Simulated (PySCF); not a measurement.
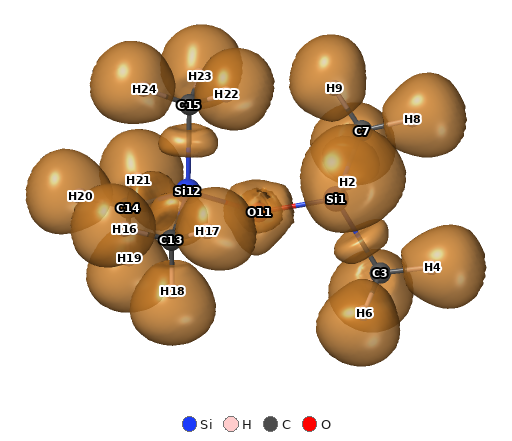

Figure. C₅H₁₆OSi₂. Isosurface of the electron localisation function at 0.8 (orange), seen at a tilt. Only the valence region is drawn (cores and ρ < 0.01 e/Å³ removed).

Geometry: PBE0-D3(BJ)/def2-SVP.

Computed with PySCF 2.14.0, PBE0/pcSseg-1, SCF density, gas phase, non-relativistic.

```tsv
atom	x (Å)	y (Å)	z (Å)
Si	1.0293	1.4187	-0.2404
H	1.2046	1.7056	1.2239
C	2.6983	1.4150	-1.0808
H	3.2067	2.3842	-0.9567
H	2.5874	1.2208	-2.1592
H	3.3454	0.6307	-0.6591
C	-0.1069	2.7094	-0.9819
H	0.2961	3.7247	-0.8389
H	-1.1017	2.6703	-0.5111
H	-0.2352	2.5402	-2.0627
O	0.3472	-0.0864	-0.4213
Si	-0.6567	-1.1606	0.3741
C	0.3555	-2.0991	1.6420
C	-1.3527	-2.3213	-0.9170
C	-2.0313	-0.1978	1.2158
H	-0.2595	-2.8386	2.1792
H	0.7844	-1.4103	2.3871
H	1.1868	-2.6346	1.1573
H	-0.5431	-2.8539	-1.4397
H	-2.0166	-3.0726	-0.4605
H	-1.9332	-1.7657	-1.6699
H	-1.6202	0.5245	1.9394
H	-2.6272	0.3628	0.4780
H	-2.7151	-0.8664	1.7625
```

Q: What do the ELF domains correspond to?

A: The ELF exceeds this value in five regions between bonded C–Si atoms (shared pairs), 16 regions around hydrogen nuclei and one region wrapped around O (its lone pairs, merged into a ring or cap).

Values along some short contacts:
Si–O (1.66 Å): the ELF peaks at about 0.85 between the atoms, as expected for a polar covalent bond. C–Si (1.87 Å): the ELF peaks at about 0.95 between the atoms, as expected for a covalent bond.

Time and hardware: the PBE0/pcSseg-1 NMR shielding run behind this (24 atoms in its input) took 26 s on 2 threads of Intel Xeon 6975P-C, with a peak memory of 2 GiB. The host was shared with other jobs.
